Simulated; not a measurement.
## Geometry relaxation, with input and output: Yb₂Mo₂O₇ (part 1 of 3)

- system: Yb₂Mo₂O₇ (22 atoms in the cell)
- method: DFT PBE+U, scalar-relativistic, plane waves, PAW, Ueff = 6 eV on Yb f; Ueff = 4.4 eV on Mo d, spin-polarised

Figures and captions count atoms from 1; the log counts them from 0 in places.

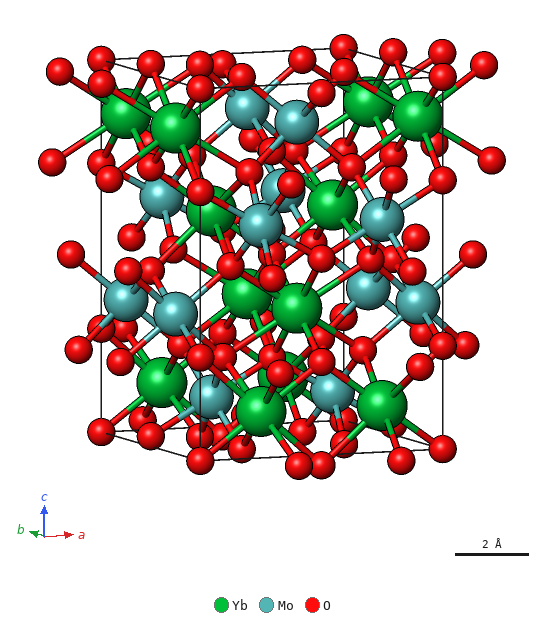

Fig. 1: The structure as given in the input (ball-and-stick view of the cell 2 times as large as that of the calculation, set on its symmetry axes, seen slightly off an axis; bonded neighbours outside the cell are drawn too).

### Key numbers

```csv
quantity,value
outcome,converged
space group (tolerance 0.01 Å),I4₁/amd (141)
electrons treated,236
free energy,−82947.3505 eV
Fermi energy,13.078 eV
gap on the k-point mesh,0.03 eV
net moment of the cell,11.96 μB
integrated absolute moment,12.36 μB
pressure,−0.02 GPa
final volume,272.60 Å³
"largest force (length of the vector) at the end, held atoms and coordinates included",0.010 eV/Å
final cell,"a = 7.294 Å, b = 7.246 Å, c = 7.294 Å, α = 60.22°, β = 59.56°, γ = 60.22°"
hardware,"8 threads of Intel Xeon @ 2.50GHz (Skylake/Cascade Lake), 32 GiB of memory available, shared host"
wall time,1.9 min (CPU time 14 min)
peak memory,2.5 GiB
```

DFT+U on an f shell has many self-consistent states, and spin–orbit coupling is left out here.

### Input file
```yaml
crystal:
  lattice:
    - [0.0, 5.1887276314, 5.1252655017]
    - [5.1252655017, 0.0, 5.1252655017]
    - [5.1252655017, 5.1887276314, 0.0]
  atoms:
    - { symbol: Yb, position: [0.125, 0.125, 0.125] }
    - { symbol: Yb, position: [0.625, 0.125, 0.125] }
    - { symbol: Yb, position: [0.125, 0.125, 0.625] }
    - { symbol: Yb, position: [0.125, 0.625, 0.125] }
    - { symbol: Mo, position: [0.625, 0.625, 0.625], spin: 1.29 }
    - { symbol: Mo, position: [0.125, 0.625, 0.625], spin: 1.29 }
    - { symbol: Mo, position: [0.625, 0.625, 0.125], spin: 1.29 }
    - { symbol: Mo, position: [0.625, 0.125, 0.625], spin: 1.29 }
    - { symbol: O, position: [0.0, 0.0, 0.0] }
    - { symbol: O, position: [0.25, 0.25, 0.25] }
    - { symbol: O, position: [0.2888208122, 0.2888208122, 0.7111791878] }
    - { symbol: O, position: [0.5388208122, 0.5388208122, 0.9611791878] }
    - { symbol: O, position: [0.7223928892, 0.2776071108, 0.7223928892] }
    - { symbol: O, position: [0.7111791878, 0.2888208122, 0.2888208122] }
    - { symbol: O, position: [0.2888208122, 0.7111791878, 0.7111791878] }
    - { symbol: O, position: [0.2776071108, 0.7223928892, 0.2776071108] }
    - { symbol: O, position: [0.7111791878, 0.7111791878, 0.2888208122] }
    - { symbol: O, position: [0.9611791878, 0.5388208122, 0.5388208122] }
    - { symbol: O, position: [0.5388208122, 0.9611791878, 0.9611791878] }
    - { symbol: O, position: [0.9611791878, 0.9611791878, 0.5388208122] }
    - { symbol: O, position: [0.9723928892, 0.5276071108, 0.9723928892] }
    - { symbol: O, position: [0.5276071108, 0.9723928892, 0.5276071108] }
basis:
  ecutwfc: 420
  ecutrho_ratio: 4
kpoints:
  mp_grid: { grid: [4, 4, 4] }
hamiltonian:
  xc: pbe
  hubbard:
    sites:
      - { species: Yb, l: f, u_eff: 6.0, starting_ns: start.occupation_matrices }
      - { species: Mo, l: d, u_eff: 4.4, starting_ns: start.occupation_matrices }
    ns_hold: { iters: 6 }
  pseudopotentials: { kind: paw, frozen_core: stored }
scf:
  occupations: { method: gaussian, width: 0.05 }
  lower_state_search: "off"
output:
  forces: true
  stress: true
  eigenvalues: true
  populations: true
magnetization:
  spin_polarized: true
relax:
  f_tol: 0.01
  max_steps: 40
  cell: { stress_tol: 0.1, fix: [volume] }
```

Run as:
```bash
dft run input.yaml --threads 8 --pin off --max-ram 22528MiB --backend cpu --events-out ev --progress --plain --runs-dir out
```

### Log
```
Yb: projections on atomic orbitals take those of the free atom [Kr 4d10] 4f14 5s2 5p6 5d0 6s2, of charge +0.00 (hamiltonian.pseudopotentials.projection_atoms); the dataset's partial waves leave at most 1.5e-4 of an orbital's norm unspanned inside its sphere
Mo: projections on atomic orbitals take those of the free atom [Ar 3d10] 4s2 4p6 4d5 5s1, of charge +0.00 (hamiltonian.pseudopotentials.projection_atoms); the dataset's partial waves leave at most 6.0e-6 of an orbital's norm unspanned inside its sphere
O: projections on atomic orbitals take those of the free atom [He] 2s2 2p4, of charge +0.00 (hamiltonian.pseudopotentials.projection_atoms); the dataset's partial waves leave at most 1.9e-8 of an orbital's norm unspanned inside its sphere
hamiltonian.hubbard.sites[].starting_ns: atoms 0, 1, 2, 3, 4, 5, 6, 7 take their starting occupation matrices from start.occupation_matrices, whose run converged (SHA-256 )
Engine: dft, x86_64-unknown-linux-gnu
Pseudopotentials: kind: paw
Pseudopotential: Yb, paw, valence charge 24, recommended cutoff 420 eV (normal), Yb.paw
Pseudopotential: Mo, paw, valence charge 14, recommended cutoff 420 eV (normal), Mo.paw
Pseudopotential: O, paw, valence charge 6, recommended cutoff 420 eV (normal), O.paw
Functional definition: PBE
  parameter kappa = 0.804
  parameter beta = 0.06672455060314922
  exchange = pbe_x(kappa = kappa, mu = beta*pi^2/3)
  correlation = pbe_c(beta = beta)
Crystal: 22 atoms, lattice volume = 272.599 Å³
Basis set: ecut = 420 eV, 5265 PW (Γ), exchange–correlation on 100×100×100 points (8 copies of the dense FFT grid, shifted against one another)
Bands: 145, of which v1, the nominal top of the filled ones, is band 118 counted from 1 (117 counted from 0)
Symmetry: 16 space group operations
Space group: I41/amd (ITA 141), of the structure as read, at distance tolerance 6.5e-5 Å
Magnetic group: BNS 141.551 (UNI 1211), of the structure as read, at distance tolerance 6.5e-5 Å
k-points: 13 of 64
Non-local potential: Yb, projectors of the file, l = 0: 3, l = 1: 2, l = 2: 2, l = 3: 3
Non-local potential: Mo, projectors of the file, l = 0: 3, l = 1: 2, l = 2: 2, l = 3: 1
Non-local potential: O, projectors of the file, l = 0: 2, l = 1: 2, l = 2: 1
PAW form: soft (Blöchl's): semilocal exchange-correlation on the pseudo side does not see the compensation charge
PAW one-centre angular grid: Yb, 590 points (default); XC on 64 Gauss nodes
PAW one-centre angular grid: Mo, 590 points (default); XC on 64 Gauss nodes
PAW one-centre angular grid: O, 110 points (default); XC on 64 Gauss nodes
Initial density: superposition of atomic densities (chi_scale 0.1, normalization cell, long waves kept (reshape's long-wave potential 0.49 eV rms))
Starting moments: Σ|m| = 5.16 μB on 4 of 22 sites
Initial wavefunctions: pseudopotential atomic-orbital guess
Functional: x = pbe(κ = 0.804, μ = 0.2195149727645171), c = pbe(β = 0.06672455060314922)
SCF iter   1: F=—  HF=-83025.395274 eV  |F-HF|=—  |Δ(HF+E_count)|=         —  Δρ=4.03e-1 (↑4.03e-1 ↓3.98e-1)  dr2=2.33e3  dr2_m=7.95e-1  M=3.860 μB ∫|m|=4.714 μB  β_m=0.30  ethr=3.10e-3  ⟨swp⟩=6.1  Hψ=15609  notcnv=0  defer=37
preconditioner: auto → Kerker (q_TF=auto, 2.664 Å⁻¹)  [metal: Δε(μ)=0.000 eV  Ē_g=12.201 eV  σ=0.050 eV  W_gap=0.01  n_scr=80 (ndim 8)  ℏωp=31.5 eV  f_vac=0.000  D(μ)=165.34/eV (n_scr^D=5264)]
spin=Collinear: Kerker preconditioning applied to the charge; magnetization (m = ρ↑ − ρ↓) channel mixes plain (no charge-response kernel on spin).
SCF iter   2: F=—  HF=-83188.966869 eV  |F-HF|=—  |Δ(HF+E_count)|=    1.64e2  Δρ=1.68e-1 (↑1.68e-1 ↓1.62e-1)  dr2=2.39e2  dr2_m=8.96e-1  M=4.000 μB ∫|m|=4.764 μB  β_m=0.30  ethr=3.10e-3  ⟨swp⟩=6.9  Hψ=15026  notcnv=0  defer=242
SCF iter   3: F=—  HF=-82975.310680 eV  |F-HF|=—  |Δ(HF+E_count)|=    2.14e2  Δρ=1.07e-1 (↑1.07e-1 ↓1.03e-1)  dr2=1.06e2  dr2_m=5.14e-1  M=4.000 μB ∫|m|=5.315 μB  β_m=0.30  ethr=3.10e-3  ⟨swp⟩=4.5  Hψ=10888  notcnv=0  defer=488
SCF iter   4: F=—  HF=-83022.258147 eV  |F-HF|=—  |Δ(HF+E_count)|=    4.69e1  Δρ=3.91e-1 (↑3.91e-1 ↓3.46e-1)  dr2=1.92e3  dr2_m=2.57e0  M=0.810 μB ∫|m|=4.817 μB  β_m=0.30  ethr=3.10e-3  ⟨swp⟩=7.8  Hψ=11858  notcnv=0  defer=299
SCF iter   5: F=—  HF=-82947.484893 eV  |F-HF|=—  |Δ(HF+E_count)|=    7.48e1  Δρ=8.25e-2 (↑7.02e-2 ↓8.25e-2)  dr2=3.90e0  dr2_m=1.34e1  M=12.000 μB ∫|m|=12.078 μB  β_m=1.00  ethr=3.10e-3  ⟨swp⟩=6.6  Hψ=11115  notcnv=0  defer=349
SCF iter   6: F=—  HF=-82945.056114 eV  |F-HF|=—  |Δ(HF+E_count)|=    2.43e0  Δρ=4.83e-2 (↑1.95e-2 ↓4.83e-2)  dr2=7.86e0  dr2_m=1.07e0  M=9.492 μB ∫|m|=10.291 μB  β_m=0.30  ethr=1.65e-3  ⟨swp⟩=4.1  Hψ=10220  notcnv=0  defer=505
SCF iter   7: F=—  HF=-82952.634724 eV  |F-HF|=—  |Δ(HF+E_count)|=    7.58e0  Δρ=3.98e-2 (↑2.46e-2 ↓3.98e-2)  dr2=1.07e1  dr2_m=2.61e-1  M=12.000 μB ∫|m|=12.433 μB  β_m=1.00  ethr=1.65e-3  ⟨swp⟩=4.0  Hψ=9348  notcnv=0  defer=494
Mixer restart at iter 7: flushing history
SCF iter   8: F=—  HF=-82946.658993 eV  |F-HF|=—  |Δ(HF+E_count)|=         —  Δρ=1.46e-2 (↑1.46e-2 ↓1.24e-2)  dr2=3.11e0  dr2_m=8.12e-3  M=12.000 μB ∫|m|=12.493 μB  β_m=1.00  ethr=1.65e-3  ⟨swp⟩=3.0  Hψ=9477  notcnv=0  defer=495
SCF iter   9: F=—  HF=-82947.045959 eV  |F-HF|=—  |Δ(HF+E_count)|=   3.87e-1  Δρ=9.41e-3 (↑9.41e-3 ↓7.29e-3)  dr2=1.74e0  dr2_m=4.49e-3  M=12.000 μB ∫|m|=12.474 μB  β_m=0.30  ethr=1.32e-3  ⟨swp⟩=2.5  Hψ=6673  notcnv=0  defer=503
Mixer restart at iter 9: flushing history
spin-set hold released at iteration 9 (site moments contracting): the magnetisation degrees of freedom join the quasi-Newton model from the next iteration; the mixer history was flushed
SCF iter  10: F=—  HF=-82947.329627 eV  |F-HF|=—  |Δ(HF+E_count)|=   2.84e-1  Δρ=7.37e-3 (↑7.37e-3 ↓5.64e-3)  dr2=1.26e0  dr2_m=3.17e-3  M=12.000 μB ∫|m|=12.465 μB  β_m=0.65  ethr=7.38e-4  ⟨swp⟩=2.0  Hψ=3984  notcnv=0  defer=503
SCF iter  11: F=—  HF=-82947.413059 eV  |F-HF|=—  |Δ(HF+E_count)|=   8.34e-2  Δρ=3.03e-3 (↑3.03e-3 ↓2.59e-3)  dr2=2.65e-1  dr2_m=5.96e-4  M=12.000 μB ∫|m|=12.441 μB  β_m=0.69  ethr=5.35e-4  ⟨swp⟩=3.0  Hψ=6924  notcnv=0  defer=503
SCF iter  12: F=—  HF=-82947.392179 eV  |F-HF|=—  |Δ(HF+E_count)|=   2.09e-2  Δρ=3.22e-3 (↑1.83e-3 ↓3.22e-3)  dr2=1.15e-1  dr2_m=2.64e-3  M=11.980 μB ∫|m|=12.393 μB  β_m=0.61  ethr=1.12e-4  ⟨swp⟩=2.8  Hψ=7244  notcnv=0  defer=501
SCF iter  13: F=—  HF=-82947.357215 eV  |F-HF|=—  |Δ(HF+E_count)|=   3.50e-2  Δρ=1.14e-3 (↑1.14e-3 ↓1.12e-3)  dr2=4.21e-2  dr2_m=1.44e-4  M=11.988 μB ∫|m|=12.394 μB  β_m=0.78  ethr=4.88e-5  ⟨swp⟩=2.5  Hψ=5899  notcnv=0  defer=501
SCF iter  14: F=—  HF=-82947.351483 eV  |F-HF|=—  |Δ(HF+E_count)|=   5.73e-3  Δρ=1.50e-3 (↑8.27e-4 ↓1.50e-3)  dr2=1.55e-2  dr2_m=6.65e-4  M=11.936 μB ∫|m|=12.326 μB  β_m=0.79  ethr=1.78e-5  ⟨swp⟩=2.0  Hψ=5439  notcnv=0  defer=506
SCF iter  15: F=—  HF=-82947.348129 eV  |F-HF|=—  |Δ(HF+E_count)|=   3.35e-3  Δρ=3.80e-4 (↑3.80e-4 ↓3.39e-4)  dr2=1.41e-3  dr2_m=1.42e-5  M=11.937 μB ∫|m|=12.322 μB  β_m=0.85  ethr=6.55e-6  ⟨swp⟩=2.0  Hψ=6986  notcnv=0  defer=506
SCF iter  16: F=—  HF=-82947.348526 eV  |F-HF|=—  |Δ(HF+E_count)|=   3.96e-4  Δρ=2.09e-4 (↑1.59e-4 ↓2.09e-4)  dr2=4.60e-4  dr2_m=9.70e-6  M=11.939 μB ∫|m|=12.323 μB  β_m=0.92  ethr=5.98e-7  ⟨swp⟩=2.0  Hψ=6267  notcnv=0  defer=506
SCF iter  17: F=—  HF=-82947.348669 eV  |F-HF|=—  |Δ(HF+E_count)|=   1.43e-4  Δρ=1.31e-4 (↑1.09e-4 ↓1.31e-4)  dr2=1.29e-4  dr2_m=5.02e-6  M=11.941 μB ∫|m|=12.326 μB  β_m=0.93  ethr=1.95e-7  ⟨swp⟩=2.0  Hψ=6257  notcnv=0  defer=506
SCF iter  18: F=—  HF=-82947.348681 eV  |F-HF|=—  |Δ(HF+E_count)|=   1.22e-5  Δρ=7.97e-5 (↑6.43e-5 ↓7.97e-5)  dr2=4.72e-5  dr2_m=1.18e-6  M=11.940 μB ∫|m|=12.324 μB  β_m=0.94  ethr=5.47e-8  ⟨swp⟩=2.0  Hψ=6170  notcnv=0  defer=506
SCF iter  19: F=—  HF=-82947.348275 eV  |F-HF|=—  |Δ(HF+E_count)|=   4.06e-4  Δρ=3.65e-5 (↑2.96e-5 ↓3.65e-5)  dr2=8.61e-6  dr2_m=4.54e-7  M=11.940 μB ∫|m|=12.324 μB  β_m=0.97  ethr=2.00e-8  ⟨swp⟩=2.1  Hψ=5725  notcnv=0  defer=506
SCF iter  20: F=—  HF=-82947.348286 eV  |F-HF|=—  |Δ(HF+E_count)|=   1.16e-5  Δρ=1.33e-5 (↑1.17e-5 ↓1.33e-5)  dr2=1.33e-6  dr2_m=1.03e-7  M=11.940 μB ∫|m|=12.324 μB  β_m=0.99  ethr=3.65e-9  ⟨swp⟩=2.8  Hψ=6545  notcnv=0  defer=506
SCF iter  21: F=—  HF=-82947.348289 eV  |F-HF|=—  |Δ(HF+E_count)|=   3.03e-6  Δρ=1.02e-5 (↑6.51e-6 ↓1.02e-5)  dr2=5.30e-7  dr2_m=4.13e-8  M=11.940 μB ∫|m|=12.324 μB  β_m=0.99  ethr=5.65e-10  ⟨swp⟩=3.0  Hψ=7777  notcnv=0  defer=506
SCF iter  22: F=—  HF=-82947.348289 eV  |F-HF|=—  |Δ(HF+E_count)|=   8.34e-8  Δρ=5.73e-6 (↑4.97e-6 ↓5.73e-6)  dr2=3.15e-7  dr2_m=5.57e-9  M=11.940 μB ∫|m|=12.324 μB  β_m=0.88  ethr=2.24e-10  ⟨swp⟩=3.0  Hψ=7356  notcnv=0  defer=506
SCF iter  23: F=—  HF=-82947.348289 eV  |F-HF|=—  |Δ(HF+E_count)|=   4.61e-8  Δρ=2.54e-6 (↑2.16e-6 ↓2.54e-6)  dr2=7.78e-8  dr2_m=2.61e-9  M=11.940 μB ∫|m|=12.324 μB  β_m=0.94  ethr=4.24e-11  ⟨swp⟩=13.8  Hψ=26434  notcnv=0
iter 24 did not close the SCF: its close was put off until two iterations running show no level that it waits for move by more than its bar (scf_convergence_deferred on its scf_iter line)
SCF iter  24: F=-82947.348289 eV  HF=-82947.348289 eV  |F-HF|=5.82e-9  |Δ(HF+E_count)|=   4.55e-8  Δρ=1.49e-6 (↑1.49e-6 ↓1.34e-6)  dr2=1.87e-8  dr2_m=7.97e-10  M=11.940 μB ∫|m|=12.324 μB  β_m=0.97  ethr=3.30e-11  ⟨swp⟩=5.0  Hψ=13925  notcnv=0
SCF iter  25: F=-82947.348289 eV  HF=-82947.348289 eV  |F-HF|=2.33e-9  |Δ(HF+E_count)|=   1.25e-8  Δρ=9.35e-7 (↑8.74e-7 ↓9.35e-7)  dr2=5.09e-9  dr2_m=4.64e-10  M=11.940 μB ∫|m|=12.324 μB  ethr=7.93e-12  ⟨swp⟩=2.6  Hψ=13161  notcnv=0
SCF 1 converged in 25 iterations: F = -82947.348289 eV  dr2 = 5.09e-9
  greatest PAW one-centre occupation: 0.998 electrons in one spin orbital (limit 2), on the Mo atom at site 7 (counted from 0), in its partial waves of l = 0
relax step   1: F+E_penalty+E_count = -82947.34828930 eV  Δ(F+E_penalty+E_count) = +0.000e0 eV  max|allowed force component| = 7.123e-2 eV/Å  Δτ_max = 0.0000 Å  P = +0.194 GPa  Ω = 272.599 Å³  fix = [volume]  reactions: volume +0.194 GPa  (25 SCF iters, dr2 threshold 1.00e-7 eV, accepted)
Basis set: ecut = 420 eV, 5281 PW (Γ), exchange–correlation on 100×100×100 points (8 copies of the dense FFT grid, shifted against one another)
Initial density: handed on by an earlier stage of this run
Starting moments: Σ|m| = 5.16 μB on 4 of 22 sites; this step starts from the density that it was given
Initial wavefunctions: those handed on with the density
iter 1 solved again at ethr=1.39e-6 eV; its pass at ethr=3.10e-3 eV (dr2=3.28e-3 eV) is discarded
SCF iter   1: F=—  HF=-82947.350990 eV  |F-HF|=—  |Δ(HF+E_count)|=         —  Δρ=3.95e-4 (↑3.95e-4 ↓3.85e-4)  dr2=3.35e-3  dr2_m=6.67e-5  M=11.944 μB ∫|m|=12.329 μB  β_m=0.30  ethr=1.39e-6  ⟨swp⟩=4.2  Hψ=14314  notcnv=0  defer=2
preconditioner: auto → Resta (q_TF=auto, 2.664 Å⁻¹)  ε∞=6.7  [insulator: Δε(μ)=0.180 eV  Ē_g=13.142 eV  σ=0.050 eV  W_gap=0.88  n_scr=80 (ndim 8)  ℏωp=31.5 eV  f_vac=0.051  D(μ)=1.97/eV (n_scr^D=8)  ε∞_Penn≈6.7]
spin=Collinear: Resta preconditioning applied to the charge; magnetization (m = ρ↑ − ρ↓) channel mixes plain (no charge-response kernel on spin).
SCF iter   2: F=—  HF=-82947.350974 eV  |F-HF|=—  |Δ(HF+E_count)|=   1.55e-5  Δρ=2.76e-4 (↑2.70e-4 ↓2.76e-4)  dr2=1.54e-3  dr2_m=3.83e-5  M=11.947 μB ∫|m|=12.333 μB  β_m=0.60  ethr=1.39e-6  ⟨swp⟩=1.0  Hψ=3771  notcnv=0
SCF iter   3: F=—  HF=-82947.350678 eV  |F-HF|=—  |Δ(HF+E_count)|=   2.97e-4  Δρ=1.69e-4 (↑8.68e-5 ↓1.69e-4)  dr2=2.47e-4  dr2_m=7.10e-6  M=11.946 μB ∫|m|=12.333 μB  β_m=0.47  ethr=6.51e-7  ⟨swp⟩=2.0  Hψ=6053  notcnv=0
SCF iter   4: F=—  HF=-82947.350178 eV  |F-HF|=—  |Δ(HF+E_count)|=   5.00e-4  Δρ=1.04e-4 (↑5.66e-5 ↓1.04e-4)  dr2=4.41e-5  dr2_m=6.62e-6  M=11.953 μB ∫|m|=12.341 μB  β_m=0.58  ethr=1.05e-7  ⟨swp⟩=2.1  Hψ=6846  notcnv=0
SCF iter   5: F=—  HF=-82947.350171 eV  |F-HF|=—  |Δ(HF+E_count)|=   7.01e-6  Δρ=3.24e-5 (↑2.55e-5 ↓3.24e-5)  dr2=7.93e-6  dr2_m=1.97e-7  M=11.953 μB ∫|m|=12.341 μB  β_m=0.56  ethr=1.87e-8  ⟨swp⟩=2.3  Hψ=6410  notcnv=0
SCF iter   6: F=—  HF=-82947.350169 eV  |F-HF|=—  |Δ(HF+E_count)|=   1.82e-6  Δρ=9.50e-6 (↑9.17e-6 ↓9.50e-6)  dr2=7.01e-7  dr2_m=5.68e-8  M=11.952 μB ∫|m|=12.340 μB  β_m=0.72  ethr=3.36e-9  ⟨swp⟩=2.0  Hψ=6389  notcnv=0
SCF iter   7: F=—  HF=-82947.350169 eV  |F-HF|=—  |Δ(HF+E_count)|=   3.69e-7  Δρ=7.85e-6 (↑5.06e-6 ↓7.85e-6)  dr2=5.32e-7  dr2_m=1.80e-8  M=11.952 μB ∫|m|=12.340 μB  β_m=0.72  ethr=1.34e-10  ⟨swp⟩=14.0  Hψ=23045  notcnv=0
Mixer restart at iter 7: flushing history
SCF iter   8: F=—  HF=-82947.350174 eV  |F-HF|=—  |Δ(HF+E_count)|=         —  Δρ=5.55e-6 (↑5.18e-6 ↓5.55e-6)  dr2=4.07e-7  dr2_m=4.09e-9  M=11.952 μB ∫|m|=12.340 μB  β_m=0.72  ethr=2.25e-10  ⟨swp⟩=1.3  Hψ=3840  notcnv=0
SCF iter   9: F=—  HF=-82947.350266 eV  |F-HF|=—  |Δ(HF+E_count)|=   9.14e-5  Δρ=7.56e-5 (↑4.00e-5 ↓7.56e-5)  dr2=1.88e-5  dr2_m=4.43e-6  M=11.955 μB ∫|m|=12.344 μB  β_m=0.85  ethr=1.34e-10  ⟨swp⟩=5.9  Hψ=16101  notcnv=0
SCF iter  10: F=—  HF=-82947.350300 eV  |F-HF|=—  |Δ(HF+E_count)|=   3.45e-5  Δρ=4.33e-5 (↑4.33e-5 ↓4.26e-5)  dr2=1.12e-5  dr2_m=9.12e-7  M=11.954 μB ∫|m|=12.342 μB  β_m=0.77  ethr=1.73e-10  ⟨swp⟩=4.0  Hψ=10224  notcnv=0
SCF iter  11: F=—  HF=-82947.350303 eV  |F-HF|=—  |Δ(HF+E_count)|=   3.01e-6  Δρ=7.07e-5 (↑2.90e-5 ↓7.07e-5)  dr2=2.10e-5  dr2_m=2.58e-6  M=11.958 μB ∫|m|=12.346 μB  β_m=0.72  ethr=1.73e-10  ⟨swp⟩=4.0  Hψ=10055  notcnv=0
SCF iter  12: F=—  HF=-82947.350299 eV  |F-HF|=—  |Δ(HF+E_count)|=   4.04e-6  Δρ=2.51e-5 (↑2.05e-5 ↓2.51e-5)  dr2=3.97e-6  dr2_m=3.10e-7  M=11.956 μB ∫|m|=12.345 μB  β_m=0.71  ethr=1.73e-10  ⟨swp⟩=3.0  Hψ=8283  notcnv=0
SCF iter  13: F=—  HF=-82947.350299 eV  |F-HF|=—  |Δ(HF+E_count)|=   3.96e-7  Δρ=1.07e-5 (↑1.07e-5 ↓5.38e-6)  dr2=2.19e-7  dr2_m=8.81e-8  M=11.956 μB ∫|m|=12.345 μB  β_m=0.86  ethr=1.34e-10  ⟨swp⟩=4.1  Hψ=19558  notcnv=0
SCF iter  14: F=—  HF=-82947.350300 eV  |F-HF|=—  |Δ(HF+E_count)|=   1.09e-6  Δρ=7.84e-6 (↑7.84e-6 ↓3.01e-6)  dr2=1.27e-7  dr2_m=4.10e-8  M=11.956 μB ∫|m|=12.344 μB  β_m=0.93  ethr=9.28e-11  ⟨swp⟩=5.3  Hψ=14971  notcnv=0
SCF iter  15: F=-82947.350301 eV  HF=-82947.350301 eV  |F-HF|=7.80e-9  |Δ(HF+E_count)|=   9.62e-7  Δρ=5.60e-6 (↑4.72e-6 ↓5.60e-6)  dr2=1.39e-7  dr2_m=2.33e-8  M=11.956 μB ∫|m|=12.344 μB  ethr=5.38e-11  ⟨swp⟩=6.0  Hψ=17387  notcnv=0
SCF 2 converged in 15 iterations: F = -82947.350301 eV  dr2 = 1.39e-7
```
